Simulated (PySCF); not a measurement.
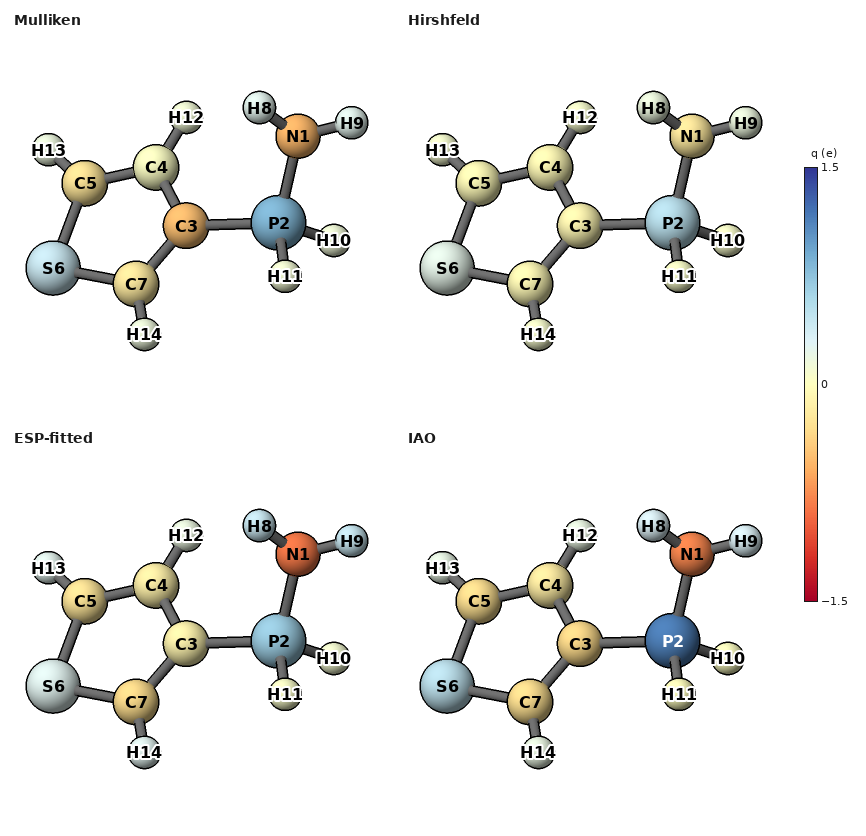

Atomic charges of one calculation by 4 schemes, on one colour scale. The species has charge +1 and is a spin singlet. Computed geometry: GFN2-xTB optimisation. No frequency run is at hand to confirm it as a minimum. Computed with PBE0/pcSseg-1 (PySCF 2.14.0).

Question. Which scheme gives the most polar picture (largest mean size of the charges)?

Answer. The IAO charges are the largest in size here, and the Hirshfeld charges the smallest.

Question. On which atom do the schemes disagree most?

Answer. On N1 (from −0.84 to −0.20 e).

List the charges (e), one line for each set of equivalent atoms.

```
atom  Mulliken  Hirshfeld  ESP-fitted    IAO
  N1     −0.54      −0.20       −0.84  −0.78
  P2      0.81       0.51        0.68   1.13
  C3     −0.49      −0.08       −0.10  −0.32
  C4      0.03      −0.06       −0.13  −0.17
  C5     −0.24      −0.04       −0.24  −0.29
  S6      0.41       0.23        0.27   0.48
  C7     −0.20      −0.05       −0.31  −0.29
  H8      0.26       0.17        0.42   0.31
  H9      0.25       0.17        0.42   0.31
 H10      0.14       0.06        0.09   0.02
 H11      0.12       0.05        0.05  −0.01
 H12      0.12       0.07        0.18   0.19
 H13      0.17       0.08        0.25   0.21
 H14      0.15       0.08        0.26   0.20
```

The geometry is semi-empirical. Around P such bond lengths and angles can be off by a tenth of an ångström or more and by several degrees, and values that hang on the shape move with them.

The PBE0/pcSseg-1 NMR shielding run behind this (14 atoms in its input) took 17 s of wall time on one thread of Arm Neoverse V2, with a peak memory of 0.75 GiB. The host was shared with other jobs, which can slow a run.
